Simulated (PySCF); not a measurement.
## Excited-state calculation of Si10H10O15

Si10H10O15, computed with TDDFT CAM-B3LYP/6-31G*, vertical, gas phase, core orbitals frozen in the response, virtual orbitals cut by energy (PySCF 2.14.0).

The geometry comes from this level: GFN2-xTB.

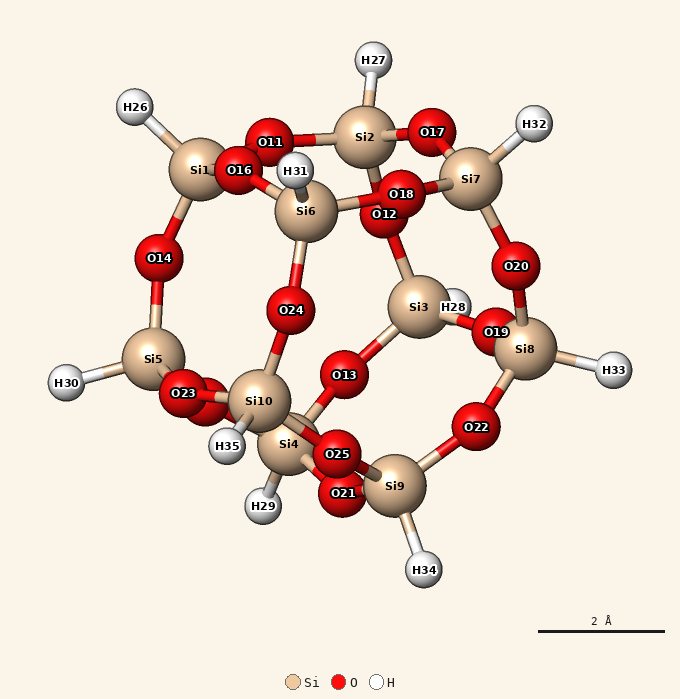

*The structure as given in the input (ball-and-stick view, seen at a tilt; atoms are numbered from 1 in the order of the input).*

**The input**
```
{"job": {"kind": "uv", "basis": "6-31G*", "grid": 1, "kgrid": 0, "vcut": 0.6, "nstates": 10, "ntriplets": 2, "tda": false, "delta": ["ip_vertical"], "pop": false, "xc": "CAM-B3LYP", "scf": {"conv": 1e-06}}, "charge": 0, "multiplicity": 1}
Si     2.660333     0.000405     1.545517
Si     0.822084     2.531172     1.544375
Si    -2.152878     1.564693     1.545451
Si    -2.153013    -1.562719     1.545527
Si     0.821694    -2.529819     1.545868
Si     2.660408     0.000031    -1.544700
Si     0.822366     2.530994    -1.545533
Si    -2.152462     1.564397    -1.545065
Si    -2.152404    -1.563394    -1.544594
Si     0.822100    -2.530655    -1.544109
O      1.821065     1.323974     1.920435
O     -0.696195     2.143240     1.920129
O     -2.253060     0.000955     1.921978
O      1.822190    -1.323666     1.921174
O     -0.696211    -2.140142     1.920713
O      3.128817     0.000128     0.000453
O      0.966821     2.976294    -0.000584
O      1.821737     1.323808    -1.920737
O     -2.531939     1.838985     0.000132
O     -0.695999     2.142945    -1.920816
O     -2.531671    -1.837244     0.000475
O     -2.251335     0.000392    -1.921045
O      0.966951    -2.975428     0.001030
O      1.821757    -1.323910    -1.920451
O     -0.695923    -2.141774    -1.919783
H      3.866097     0.001286     2.342997
H      1.194934     3.677831     2.341822
H     -3.128107     2.274184     2.342792
H     -3.128087    -2.271934     2.342912
H      1.193182    -3.676609     2.343706
H      3.866318     0.000164    -2.342480
H      1.195305     3.676922    -2.343748
H     -3.128416     2.273245    -2.342419
H     -3.127899    -2.271868    -2.342168
H      1.194681    -3.677352    -2.341717
```

The first line tells a small driver script what to run in PySCF; the rest is the geometry in Å.

Run on 2 CPU threads, shared host.

Launch command:
```bash
OMP_NUM_THREADS=2 python <driver script> task.json out
```

**What the program printed**
```
final grid: 152596 points
cycle   1  E = -4029.2976412895  dE =  6.718e+00  |g| = 2.429e+00  |ddm| = 6.739e+00
cycle   2  E = -4028.9549386269  dE =  3.427e-01  |g| = 2.813e+00  |ddm| = 3.434e+00
cycle   3  E = -4030.3616721733  dE = -1.407e+00  |g| = 7.303e-02  |ddm| = 1.841e+00
cycle   4  E = -4030.3628624915  dE = -1.190e-03  |g| = 3.812e-02  |ddm| = 1.188e-01
cycle   5  E = -4030.3631198897  dE = -2.574e-04  |g| = 1.455e-02  |ddm| = 3.577e-02
cycle   6  E = -4030.3631588888  dE = -3.900e-05  |g| = 2.368e-03  |ddm| = 1.113e-02
cycle   7  E = -4030.3631647086  dE = -5.820e-06  |g| = 2.368e-04  |ddm| = 2.791e-03
cycle   8  E = -4030.3631585580  dE =  6.151e-06  |g| = 3.328e-05  |ddm| = 4.931e-04
cycle   9  E = -4030.3631610910  dE = -2.533e-06  |g| = 1.532e-05  |ddm| = 8.487e-05
cycle  10  E = -4030.3631599291  dE =  1.162e-06  |g| = 7.947e-06  |ddm| = 1.904e-05
cycle  11  E = -4030.3631618770  dE = -1.948e-06  |g| = 2.614e-06  |ddm| = 8.901e-06
cycle  12  E = -4030.3631613464  dE =  5.306e-07  |g| = 2.047e-06  |ddm| = 6.593e-06
converged SCF energy = -4030.3631613464
Vertical ionisation energy (delta-SCF) = 11.2669 eV   <S^2> = 0.754

Static polarisability (au): isotropic 167.683, principal 161.001 171.014 171.035

Singlet excitations
state   eV       nm        f      main configurations
  1   8.5901    144.3   0.00000   H->L 0.84
  2   8.5927    144.3   0.00000   H-1->L 0.84
  3   9.2856    133.5   0.00001   H-2->L 0.82
  4   9.2866    133.5   0.00000   H-3->L 0.85
  5   9.2882    133.5   0.00000   H-6->L 0.70
  6   9.2900    133.5   0.00000   H-5->L 0.69
  7   9.4167    131.7   0.00743   H-8->L 0.57, H-11->L 0.09
  8   9.4171    131.7   0.00769   H-7->L 0.58, H-11->L 0.08
  9   9.4183    131.6   0.02282   H-11->L 0.35, H-8->L 0.16, H-9->L 0.15
 10   9.4195    131.6   0.02722   H-12->L 0.47, H-10->L 0.18

Triplet excitations (Tamm-Dancoff, eV): 8.4170 8.4192
```

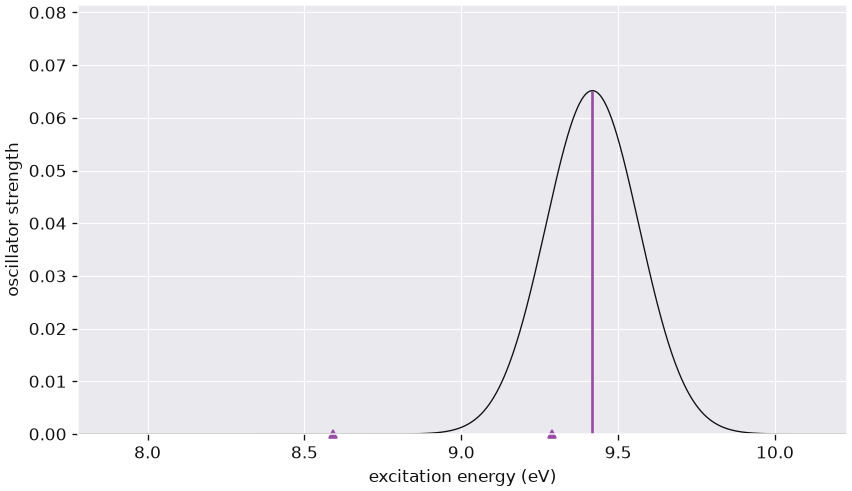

*Computed excitations as sticks (degenerate states added up, dark ones marked on the axis), with a Gaussian envelope of 0.35 eV full width at half maximum, scaled to the tallest.*

Of the 10 states the lowest lies at 8.59 eV (f = 0.000); the strongest line is at 9.42 eV, or 132 nm (f = 0.065, summed over 4 states that lie within 0.004 eV).

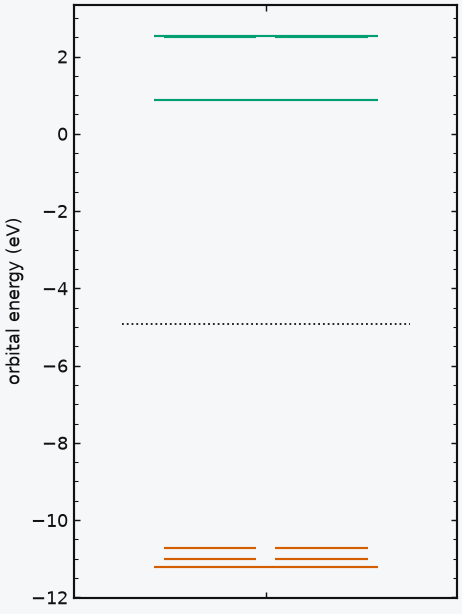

*Orbital energies near the frontier; the dotted line parts filled from empty levels, and levels within 0.02 eV of each other stand side by side.*

Highest filled −10.71 eV, lowest empty 0.87 eV, 11.58 eV apart.

**Summary**

```json
{"quantity": "outcome", "value": "converged"}
{"quantity": "total energy", "value": "−4030.363161 hartree"}
{"quantity": "HOMO", "value": "−10.71 eV"}
{"quantity": "LUMO", "value": "0.87 eV"}
{"quantity": "dipole moment", "value": "0.01 D"}
{"quantity": "mean polarisability", "value": "167.68 a.u."}
{"quantity": "vertical ionisation energy", "value": "11.27 eV"}
{"quantity": "lowest singlet excitation", "value": "8.59 eV"}
{"quantity": "wall time", "value": "2.8 min (CPU time 5.4 min)"}
{"quantity": "peak memory", "value": "1.5 GiB"}
```

**Remarks**

Settings chosen away from the usual ones: CAM-B3LYP/6-31G*; 10 states, virtual cutoff 0.6; conv 1e-06.

Hardware used: 2 threads of Intel Xeon Platinum 8488C. The machine was shared with other jobs.
